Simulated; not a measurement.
# Layer-resolved density of states of Na/Al(100)

The density of states of Na/Al(100), projected onto the atoms of each layer (PBE, 5 × 5 k-points in the plane). Symbols along the top name the layers, the dashed line is the Fermi level. The brightest or darkest 1 % of values share one colour.

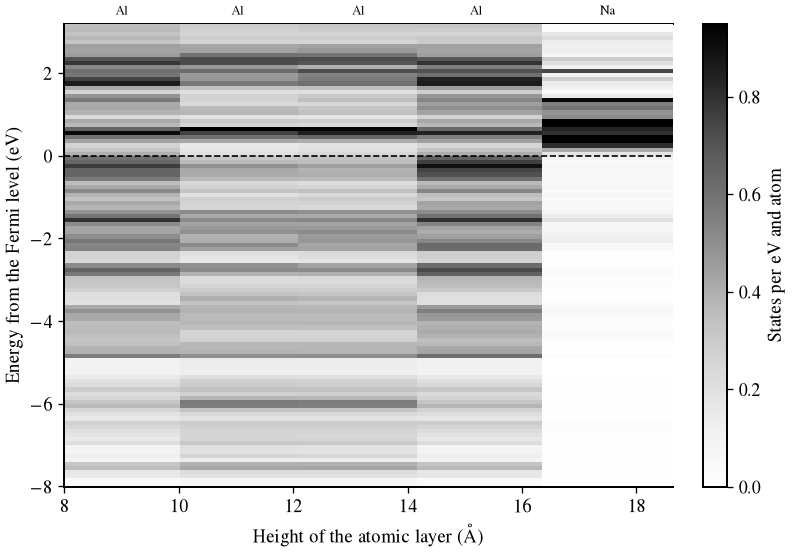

Within 1 eV of the Fermi level the Al layers at 9.0 and 15.2 Å have the most states, 0.53 per eV and atom, and the Al layers at 11.0 and 13.1 Å the fewest, 0.38. There is one Na atom to 32.8 Å² of surface. Na sits on the upper face alone, in hollows; whether it would rather sit elsewhere isn't told here. The lower face is bare. Only some of the empty bands were computed, so the map stops below the last of them and may lack states near its top.

Measured cost: 78 s on 4 threads of Arm Neoverse N1, shared host (relaxation of atoms and DOS, PBE, NaAl16, 17 atoms, k-mesh 5×5×1, cutoff 420 eV).
